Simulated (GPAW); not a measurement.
## Property calculation, with input and output: SiN$_{2}$H$_{4}$

System: SiN$_{2}$H$_{4}$, SMILES N[Si]N.
Method: RPBE/plane waves, RKS, scalar-relativistic datasets (GPAW 26.7.0).

The geometry comes from this level: UFF from SMILES.

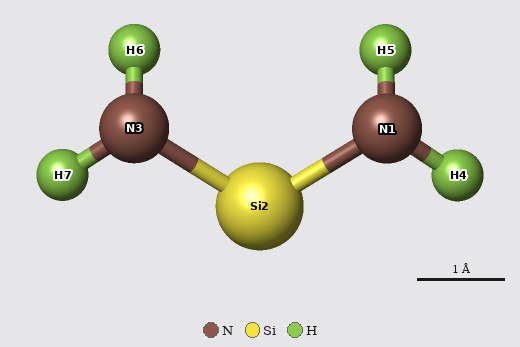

Figure 1. The input geometry (ball-and-stick view, seen on its broad side; atoms are numbered from 1 in the order of the input). Bond lengths as drawn: H–N 1.04 Å and N–Si 1.79 Å.

### Input (calc.py)
```python
import numpy as np
from ase import Atoms
from ase.io import write
from ase.units import Debye
from gpaw import GPAW, PW
from rdkit import Chem
from rdkit.Chem import AllChem

# Atomic positions
rd = Chem.AddHs(Chem.MolFromSmiles('N[Si]N'))
AllChem.EmbedMolecule(rd, randomSeed=727)
AllChem.UFFOptimizeMolecule(rd)
system = Atoms([a.GetSymbol() for a in rd.GetAtoms()], positions=rd.GetConformer().GetPositions())
write('start.xyz', system)
system.center(vacuum=4.5)

# GPAW settings
gpaw_calc = GPAW(mode={'name': 'pw', 'ecut': 450}, maxiter=150, xc='RPBE', txt='-')
system.calc = gpaw_calc

energy = system.get_potential_energy()
print(f'Energy = {energy:.5f} eV')
forces = system.get_forces()
print('Forces (eV/Ang)')
for symbol, f in zip(system.symbols, forces):
    print(f'{symbol:2} {f[0]:9.4f} {f[1]:9.4f} {f[2]:9.4f}')
dipole = system.get_dipole_moment() / Debye
print(f'Dipole                  {np.linalg.norm(dipole):.3f} D')

# Other functionals on this density
nsc = {}
for xc in ['LDA', 'GGA_XC_B97_D', 'GGA_XC_XLYP', 'RPBE', 'GGA_X_B88+GGA_C_PW91', 'BLYP', 'MGGA_X_R2SCAN+MGGA_C_R2SCAN', 'GGA_X_SOGGA11+GGA_C_SOGGA11', 'HCTH407', 'revTPSS']:
    nsc[xc] = energy + gpaw_calc.get_xc_difference(xc)
    print(f'{xc:32} {nsc[xc]:12.4f} eV')
```

Machine: 1 thread of AMD EPYC (Zen 3), 189 GiB of memory available, shared host.

Launched with:
```bash
python3 calc.py
```

### Log
```
[00:00:00] UFFTYPER: Unrecognized charge state for atom: 1
[00:00:00] UFFTYPER: Unrecognized charge state for atom: 1
  __  _  _
 | _ |_)|_||  |
 |__||  | ||/\| - 26.7.0

units:  Angstrom and eV
cores:  1
OpenMP: False

Versions:
  Python: 3.12.14
  ASE:    3.29.0
  Numpy:  2.5.5
  Scipy:  1.18.1
  Libxc:  7.0.0

Input parameters:
  mode=PW(ecut=450),
  maxiter=150,
  xc=XC(name='RPBE')

Diagonalizing LCAO Hamiltonian
Converting LCAO to pw mode
       .--------------------------------.
      /|                                |
     / |                                |
    /  |                                |
   /   |                                |
  /    |                                |
 *     |                                |
 |     |                                |
 |     |                H               |
 |     |         H      N               |
 |     |         N        H             |
 |     |       H    Si                  |
 |     |                                |
 |     .--------------------------------.
 |    /                                /
 |   /                                /
 |  /                                /
 | /                                /
 |/                                /
 *--------------------------------*

Atoms  # Å, Bohr magnetons
|   | symbol |        x |        y |        z |    initial magnetic moments |
|---|--------|----------|----------|----------|-----------------------------|
| 0 |      N | 8.136211 | 4.992011 | 5.598211 | ( 0.0000,  0.0000,  0.0000) |
| 1 |     Si | 6.812624 | 4.500000 | 4.500000 | ( 0.0000,  0.0000,  0.0000) |
| 2 |      N | 5.236537 | 4.870945 | 5.260508 | ( 0.0000,  0.0000,  0.0000) |
| 3 |      H | 9.030950 | 4.796376 | 5.096344 | ( 0.0000,  0.0000,  0.0000) |
| 4 |      H | 8.070527 | 6.029105 | 5.703034 | ( 0.0000,  0.0000,  0.0000) |
| 5 |      H | 5.190897 | 5.908876 | 5.367662 | ( 0.0000,  0.0000,  0.0000) |
| 6 |      H | 4.500000 | 4.607199 | 4.568661 | ( 0.0000,  0.0000,  0.0000) |

Unit cell  # Å
| periodic |         x |         y |         z |   lengths |    angles |
|----------|-----------|-----------|-----------|-----------|-----------|
|       no | 13.530950 |  0.000000 |  0.000000 | 13.530950 | 90.000000 |
|       no |  0.000000 | 10.529105 |  0.000000 | 10.529105 | 90.000000 |
|       no |  0.000000 |  0.000000 | 10.203034 | 10.203034 | 90.000000 |

Number of symmetries: 1
Symmetry operations  # r_c * U_cc + t_c -> r_c
|   | kind |            matrix            |
|---|------|------------------------------|
| 0 |  E   |  1, 0, 0,  0, 1, 0,  0, 0, 1 |

BZ-sampling:
  Number of BZ points: 1
  Number of IBZ points: 1

  Monkhorst-Pack size: [1, 1, 1]
  Monkhorst-Pack shift: [0, 0, 0]

K-points  # in reciprocal-cell coordinates
|   |                                coordinates |     weight |
|---|--------------------------------------------|------------|
| 0 | (  0.00000000,   0.00000000,   0.00000000) | 1.00000000 |

Plane wave coefficients: 15779
Cutoff: 450.00000000000006 eV

Spin-components: 1 (collinear spins)
Bands:           15
Projectors:      27
Spin-degeneracy: 2
Datatype:        float64

  Storage: CPU
  Wave functions: 3_786_960 bytes (3_786_960 per core)
  Projectors: 7_321_456 bytes (7_321_456 per core)

Parallelization:
  kpt:    1
  domain: 1
  band:   1

Density:
  Valence electrons: 18.0
  Components: 1
  Grid points: [70 54 50]
  Charge: 0.0  # |e|

Potential:
  Grid points: [70 54 50]

species:
  N:
    name:    Nitrogen
    Z:       7.0
    valence: 5
    core:    2
    charge:  0.0  # [|e|]
    file:    N.RPBE.gz
    compensation charges:
      type: gauss
      rc: 0.18  # [Å]
      lmax: 2
    cutoffs:
      filter: 1.11  # [Å]
      core: 0.96  # [Å]
    projectors
    | kind |    occ | energy [eV] | rcut [Å] |
    |------|--------|-------------|----------|
    |   2s |  2.000 |     -18.658 |    0.603 |
    |   2p |  3.000 |      -7.050 |    0.529 |
    |    s |        |       8.553 |    0.603 |
    |    p |        |      20.161 |    0.529 |
    |    d |        |       0.000 |    0.577 |

    Using partial waves for N as LCAO basis

  Si:
    name:    Silicon
    Z:       14.0
    valence: 4
    core:    10
    charge:  0.0  # [|e|]
    file:    Si.RPBE.gz
    compensation charges:
      type: gauss
      rc: 0.33  # [Å]
      lmax: 2
    cutoffs:
      filter: 1.86  # [Å]
      core: 2.06  # [Å]
    projectors
    | kind |    occ | energy [eV] | rcut [Å] |
    |------|--------|-------------|----------|
    |   3s |  2.000 |     -10.793 |    1.058 |
    |   3p |  2.000 |      -4.075 |    1.058 |
    |    s |        |      16.418 |    1.058 |
    |    p |        |      23.136 |    1.058 |
    |    d |        |       0.000 |    1.058 |

    Using partial waves for Si as LCAO basis

  H:
    name:    Hydrogen
    Z:       1.0
    valence: 1
    core:    0
    charge:  0.0  # [|e|]
    file:    H.RPBE.gz
    compensation charges:
      type: gauss
      rc: 0.15  # [Å]
      lmax: 2
    cutoffs:
      filter: 0.85  # [Å]
      core: 0.53  # [Å]
    projectors
    | kind |    occ | energy [eV] | rcut [Å] |
    |------|--------|-------------|----------|
    |   1s |  1.000 |      -6.572 |    0.476 |
    |    s |        |      20.639 |    0.476 |
    |    p |        |       0.000 |    0.476 |

    Using partial waves for H as LCAO basis

Reference energy: -10907.721429  # eV

eigensolver:
  PPCG
  Converge bands: occupied
  niter=2

density mixing:
  MSR1-Mixer
  Pratt-step length: 0.05
  Maximum mixing coefficient: 0.75
  Old densities: 10
  SVD Regularization: 0.005
  Good broyden scale: 1.0
  Trust region scale: 1.0
  Backstep threshold: 4.0
  History deletion threshold: 6.0
  Fourier metric: weight=20.0, sigma=0.015

occupation numbers:
  # Zero width

poisson solver:
  ecut: 3600.0000000000005  # eV

xc functional:
  name: RPBE with 2 nearest neighbor stencil

Initialization done in: 4.663 s

convergence criteria:
- Maximum [total energy] change in last 3 cyles: 0.0005 eV / valence electron
- Maximum integral of absolute [dens]ity change: 0.0001 electrons / valence electron
- Maximum integral of absolute [eigenst]ate change: 4e-08 eV^2 / valence electron
maximum number of iterations: 150

SCF iterations
|iter     |     time |      energy | eigst |  dens |
|---------|----------|-------------|-------|-------|
|iter:   1| 00:00:05 |  -37.009563 | +0.37 |       |
|iter:   2| 00:00:08 |  -36.053292 | -1.36 | -0.59 |
|iter:   3| 00:00:11 |  -33.110454 | -0.29 | -0.63 |
|iter:   4| 00:00:13 |  -33.013001 | -1.39 | -1.18 |
|iter:   5| 00:00:16 |  -32.996294 | -2.43 | -1.48 |
|iter:   6| 00:00:18 |  -32.996396 | -3.98 | -2.31 |
|iter:   7| 00:00:21 |  -32.996508c| -4.98 | -2.61 |
|iter:   8| 00:00:24 |  -32.996515c| -6.04 | -3.27 |
|iter:   9| 00:00:27 |  -32.996516c| -6.71 | -3.84 |
|iter:  10| 00:00:29 |  -32.996516c| -7.62c| -4.34c|

Converged in 10 steps
SCF loop duration: 24.261 s (2.426 s/step)
Energy contributions relative to reference atoms: (reference = -10907.721429)

Energy contributions:
  Kinetic:          20.065789
  Coulomb:         -23.312075
  Zero:             -0.128366
  External:          0.000000
  Xc:              -29.621864
  Entropy:           0.000000
  Spinorbit:         0.000000
  ----------------------------
  Free energy:     -32.996516
  Extrapolated:    -32.996516

dipole moment: (-0.003664, 0.484558, -0.134212)  # |e|*Ang

Fermi level: -3.286
Eigenvalues  # (at kpt = [0.000, 0.000, 0.000])
| band index |      eig [eV] | occ [0-2] |
|------------|---------------|-----------|
|          0 |       -21.287 |     2.000 |
|          1 |       -20.827 |     2.000 |
|          2 |       -11.871 |     2.000 |
|          3 |       -11.615 |     2.000 |
|          4 |       -11.356 |     2.000 |
|          5 |        -9.055 |     2.000 |
|          6 |        -7.681 |     2.000 |
|          7 |        -6.520 |     2.000 |
|          8 |        -4.638 |     2.000 |
|          9 |        -1.935 |     0.000 |
|         10 |        -0.837 |     0.000 |
|         11 |        -0.404 |     0.000 |
|         12 |         0.200 |     0.000 |
|         13 |         0.575 |     0.000 |
|         14 |         0.864 |     0.000 |

Gap: 2.703 eV
Transition (v -> c):
  (s=0, k=0, n=8, [0.00, 0.00, 0.00]) -> (s=0, k=0, n=9, [0.00, 0.00, 0.00])
No difference between direct/indirect transitions
vacuum-level: 0.311  # V
Energy = -32.99652 eV

Forces  # eV/Ang
|        x |        y |        z |
|----------|----------|----------|
| -0.39356 |  0.84482 | -0.69510 |  # N    0
|  0.12804 | -1.58116 | -0.52456 |  # Si   1
|  0.43537 |  0.86939 | -0.43806 |  # N    2
| -0.42510 |  0.22315 |  0.29546 |  # H    3
|  0.38246 | -0.28213 |  0.55388 |  # H    4
| -0.47468 | -0.32138 |  0.45354 |  # H    5
|  0.32242 |  0.25430 |  0.38159 |  # H    6

Force computation time: 2.013  # s
Forces (eV/Ang)
N    -0.3936    0.8448   -0.6951
Si    0.1280   -1.5812   -0.5246
N     0.4354    0.8694   -0.4381
H    -0.4251    0.2232    0.2955
H     0.3825   -0.2821    0.5539
H    -0.4747   -0.3214    0.4535
H     0.3224    0.2543    0.3816
Dipole                  2.415 D
LDA                                   23.3477 eV
GGA_XC_B97_D                         -31.2487 eV
GGA_XC_XLYP                          -38.0406 eV
RPBE                                 -32.9965 eV
GGA_X_B88+GGA_C_PW91                 -33.4816 eV
BLYP                                 -32.6840 eV
MGGA_X_R2SCAN+MGGA_C_R2SCAN          -31.0041 eV
GGA_X_SOGGA11+GGA_C_SOGGA11          -33.0487 eV
HCTH407                              -33.7533 eV
revTPSS                              -30.1516 eV
```

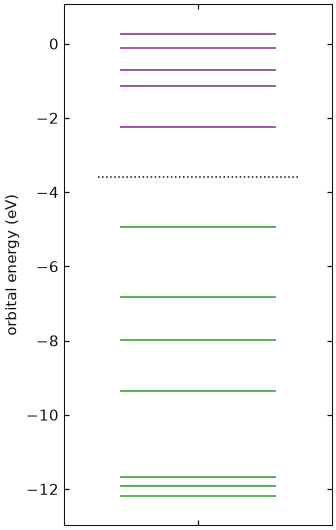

Figure 2. Orbital energies near the frontier; the dotted line parts filled from empty levels, and levels within 0.02 eV of each other stand side by side. Highest filled −4.95 eV, lowest empty −2.25 eV, 2.70 eV apart.

### Results in brief

| quantity | value |
| --- | --- |
| outcome | converged |
| energy relative to the program's reference atoms | −32.9965 eV |
| largest force | 1.671 eV/Å |
| HOMO | −4.95 eV |
| LUMO | −2.25 eV |
| dipole moment | 2.42 D |
| wall time | 53 s |
| peak memory | 0.56 GiB |
